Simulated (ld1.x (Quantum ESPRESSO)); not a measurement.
# A PAW potential for fluorine, from input to tests

Do these settings give a usable potential? It is generated, then checked for transferability, scattering, ghosts and hardness.

The numbers are computed with ld1.x (Quantum ESPRESSO) 7.5 (LDA (PW92), scalar-relativistic, spin-unpolarised reference atom).

## Step 1: The atom and the settings

Typed settings, in words:

```json
{
 "element": "fluorine (F, Z = 9)",
 "type": "PAW",
 "frozen core": "[He]",
 "valence charge": "7",
 "reference configuration": "2s2 2p5",
 "partial waves": "2s (bound): rcut 0.55, rcutus 0.65 bohr; 2s channel at -0.9 Ry: rcut 0.55, rcutus 0.65 bohr; 2p (bound): rcut 1.55, rcutus 1.85 bohr; 2p channel at 0.3 Ry: rcut 1.55, rcutus 1.85 bohr; 3d channel at -0.05 Ry: rcut 1.15, rcutus 1.40 bohr; 3d channel at 0.25 Ry: rcut 1.15, rcutus 1.40 bohr",
 "local potential": "all-electron potential smoothed inside 1.45 bohr (lloc = -1)",
 "core correction": "Bessel-smoothed model core, default radius (core density twice the valence density)",
 "augmentation charge": "PSQ, inside the norm-conserving radii"
}
```

The nodes and maxima of the atom's own shells, from an earlier all-electron run, set the scale for the radii.

All-electron outer shells of the reference configuration (LDA (PW92), scalar-relativistic, ld1.x):

```csv
shell,level (eV),outermost node (bohr),outermost maximum (bohr)
1s,-658.94,–,0.12
2s,-29.65,0.24,0.77
2p,-11.30,–,0.71
```

## Step 2: Generation

Contents of F.in:

```
 &input
   title='F', zed=9., rel=1, dft='PW', iswitch=3,
   config='[He] 2s2 2p5 3d-2',
   nld=3, rlderiv=2.00, eminld=-4.0, emaxld=5.0, deld=0.02
 /
 &inputp
   pseudotype=3, lpaw=.true., tm=.true., lloc=-1, rcloc=1.45,
   nlcc=.true., new_core_ps=.true.,
   which_augfun='PSQ', rmatch_augfun_nc=.true.,
   file_pseudopw='F.UPF', file_wfcaegen='ae.wfc', file_wfcncgen='nc.wfc', file_beta='beta', file_chi='chi', file_wfcusgen='us.wfc'
 /
6
2S  1  0   2.00   0.00  0.55  0.65  0.0
2S  1  0   0.00  -0.90  0.55  0.65  0.0
2P  2  1   5.00   0.00  1.55  1.85  0.0
2P  2  1   0.00   0.30  1.55  1.85  0.0
3D  3  2  -2.00  -0.05  1.15  1.40  0.0
3D  3  2  -2.00   0.25  1.15  1.40  0.0
 &test
   configts(1)='2s2 2p5'
 /
```

Started as:

```
$ ld1.x < F.in > F.out
```

Output in F.out (without the banner and most projector matrices):

```text
     Program LD1 v.7.5
     --------------------------- All-electron run ----------------------------

     F
     scalar relativistic calculation

     atomic number is  9.00
     dft =PW   lsd =0 sic =0 latt =0  beta=0.20 tr2=1.0E-14
     Exchange-correlation= PW
                           (   1   4   0   0   0   0   0)
     mesh =1105 r(mesh) =  99.76081 a.u. xmin = -7.00 dx = 0.01250
     1 Ry =  13.60569312 eV, c = 137.03599908

     n l     nl                  e(Ry)          e(Ha)          e(eV)
     1 0     1S 1( 2.00)       -48.4315       -24.2158      -658.9448
     2 0     2S 1( 2.00)        -2.1792        -1.0896       -29.6490
     2 1     2P 1( 5.00)        -0.8302        -0.4151       -11.2953

     final scf error:  5.0E-15 reached in  40 iterations

     Etot =    -198.377594 Ry,     -99.188797 Ha,   -2699.064669 eV

     Ekin =     197.872565 Ry,      98.936283 Ha,    2692.193401 eV
     Encl =    -476.135291 Ry,    -238.067645 Ha,   -6478.150648 eV
     Eh   =      99.142751 Ry,      49.571376 Ha,    1348.905851 eV
     Exc  =     -19.257620 Ry,      -9.628810 Ha,    -262.013274 eV

     normalization and overlap integrals

     s(1S/1S) =  1.000000  <r> =   0.1772  <r2> =    0.0424  r(max) =   0.1154
     s(2S/2S) =  1.000000  <r> =   1.0100  <r2> =    1.2456  r(max) =   0.7713
     s(2P/2P) =  1.000000  <r> =   1.1044  <r2> =    1.6353  r(max) =   0.7066

     ------------------------ End of All-electron run ------------------------

     --------------------- Generating PAW atomic setup --------------------

      Generating local potential from pseudized AE potential:
      Matching radius rcloc =   1.4500

      Local pseudo, rcloc= 1.459 Estimated cut-off energy=    11.60 Ry

      Computing core charge for nlcc:

       r > 0.28 : true rho core
      Core charge pseudized with two Bessel functions
      Integrated core pseudo-charge :   1.45
      Wfc-us  2S rcutus= 0.656  Estimated cut-off energy=    99.65 Ry
      Wfc-us  2S rcutus= 0.656  Estimated cut-off energy=   101.50 Ry
      Wfc-us  2P rcutus= 1.827  Estimated cut-off energy=    24.23 Ry
      Wfc-us  2P rcutus= 1.827  Estimated cut-off energy=    45.02 Ry
      Wfc-us  3D rcutus= 1.388  Estimated cut-off energy=    52.45 Ry
      Wfc-us  3D rcutus= 1.388  Estimated cut-off energy=    52.70 Ry

     Required augmentation: PSQ   radius:    1.850000

     Q pseudized with Bessel functions
     Expected ecutrho=     776.5754 due to l1=  0   l2=  2

     Estimated PAW energy =  -57.926378 Ryd

     The PAW screened D coefficients
    -0.38693    -0.34630     0.00000     0.00000     0.00000     0.00000
    -0.34630    -0.30608     0.00000     0.00000     0.00000     0.00000
     0.00000     0.00000    -1.17259    -0.72383     0.00000     0.00000
     0.00000     0.00000    -0.72383    -1.05928     0.00000     0.00000
     0.00000     0.00000     0.00000     0.00000    -0.07199    -0.07370
     0.00000     0.00000     0.00000     0.00000    -0.07370    -0.07539

     The PAW descreened D coefficients (US)
    -0.49539    -0.46435     0.00000     0.00000     0.00000     0.00000
    -0.46435    -0.43535     0.00000     0.00000     0.00000     0.00000
     0.00000     0.00000     0.97966     0.22716     0.00000     0.00000
     0.00000     0.00000     0.22716    -2.11475     0.00000     0.00000
     0.00000     0.00000     0.00000     0.00000    -0.07339    -0.07460
     0.00000     0.00000     0.00000     0.00000    -0.07460    -0.07577

     ------------------- End of pseudopotential generation -------------------

     [... the all-electron block is printed once more ...]


     Computing logarithmic derivative in   2.00681
     Computing logarithmic derivative in   2.00681
     Computing the partial wave expansion
     R is outside the sphere for l=    0 j= 0.00
     R is outside the sphere for l=    0 j= 0.00
     R is outside the sphere for l=    1 j= 0.00
     R is outside the sphere for l=    1 j= 0.00
     R is outside the sphere for l=    2 j= 0.00
     R is outside the sphere for l=    2 j= 0.00

     ---------------------- Testing the pseudopotential ----------------------

     F
     scalar relativistic calculation

     atomic number is  9.00   valence charge is  7.00
     dft = SLA  PW   NOGX NOGC   lsd =0 sic =0 latt =0  beta=0.20 tr2=1.0E-14
     mesh =1105 r(mesh) =  99.76081 xmin = -7.00 dx = 0.01250

     n l     nl             e AE (Ry)        e PS (Ry)    De AE-PS (Ry)
     1 0     2S   1( 2.00)       -2.17916       -2.17916        0.00000
     2 1     2P   1( 5.00)       -0.83019       -0.83019        0.00000

     eps = 9.8E-15  iter =  3

     Etot =    -198.377594 Ry,     -99.188797 Ha,   -2699.064669 eV
     Etotps =   -57.926381 Ry,     -28.963191 Ha,    -788.128564 eV

     Ekin =      50.429024 Ry,      25.214512 Ha,     686.121831 eV
     Encl =    -131.483854 Ry,     -65.741927 Ha,   -1788.928972 eV
     Ehrt =      42.386069 Ry,      21.193035 Ha,     576.691849 eV
     Ecxc =     -19.257620 Ry,      -9.628810 Ha,    -262.013272 eV
     (Ecc =      -5.157510 Ry,      -2.578755 Ha,     -70.171493 eV)

     ---------------------- End of pseudopotential test ----------------------
```

Run time: 2.1 s. Hardware: 1 thread of Neoverse-N1, shared host. This counts the later configuration tests of the new file too.

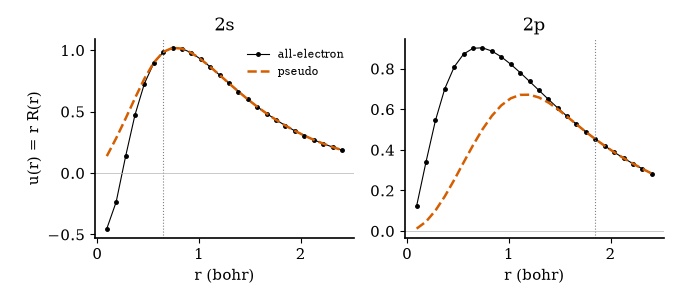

All-electron and pseudo partial waves (2s, 2p), with the matching radii dotted. The curves join 26 sampled radii.

(Continued in part 2 of 2.)
